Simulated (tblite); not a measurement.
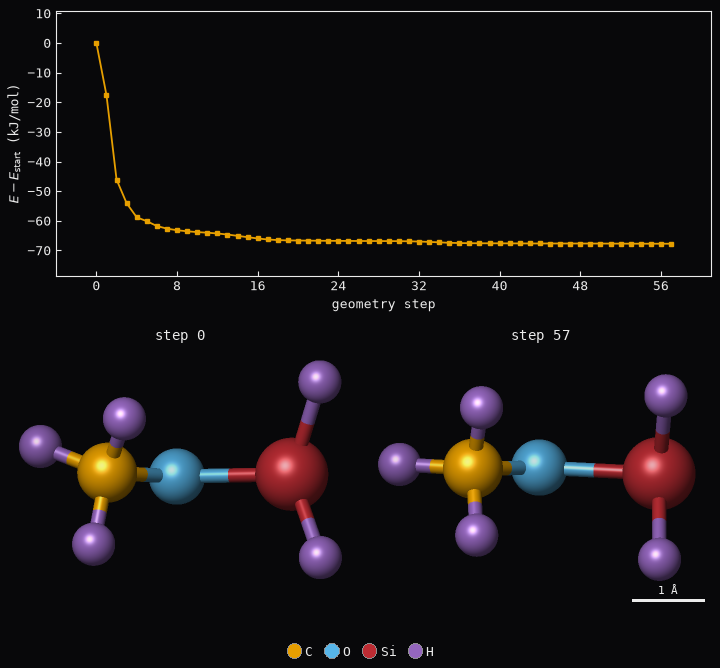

First and last geometry of a relaxation of CH5OSi (charge −1), with the history of the run. The picture is a ball-and-stick view, seen face on.

Level of theory: GFN2-xTB geometry optimisation, gas phase (tblite). 

Read the history and describe the run.

It converged. After 57 geometry steps the energy has fallen by 67.7 kJ/mol. An H atom moves most after the best rigid fit: 0.39 Å. By element the largest moves are H 0.39 Å, Si 0.26 Å, O 0.14 Å, C 0.11 Å. Near-neighbour distances that change, for instance: H–Si 1.437 → 1.526 Å, H–Si 1.458 → 1.527 Å, C–O 1.389 → 1.356 Å, C–H 1.084 → 1.107 Å. Among the angles between lasting bonds that change: H–Si–H 115.7° → 96.6°, O–Si–H 115.4° → 101.0°, O–Si–H 113.9° → 101.0°. Among other motions, groups turn about C–O by about 20°. Cost: 0.22 s on 1 thread of Intel(R) Xeon(R) Processor, with other jobs on the host.

```tsv
step	E − E(0), kJ/mol
0	0.00
1	-17.57
2	-46.06
3	-54.05
4	-58.81
5	-60.12
6	-61.75
7	-62.63
8	-63.17
9	-63.53
10	-63.80
12	-64.26
15	-65.51
17	-66.30
20	-66.65
22	-66.72
25	-66.78
27	-66.82
30	-66.86
32	-66.99
35	-67.42
37	-67.55
40	-67.59
42	-67.62
45	-67.65
47	-67.65
50	-67.67
52	-67.70
55	-67.72
57	-67.73
```
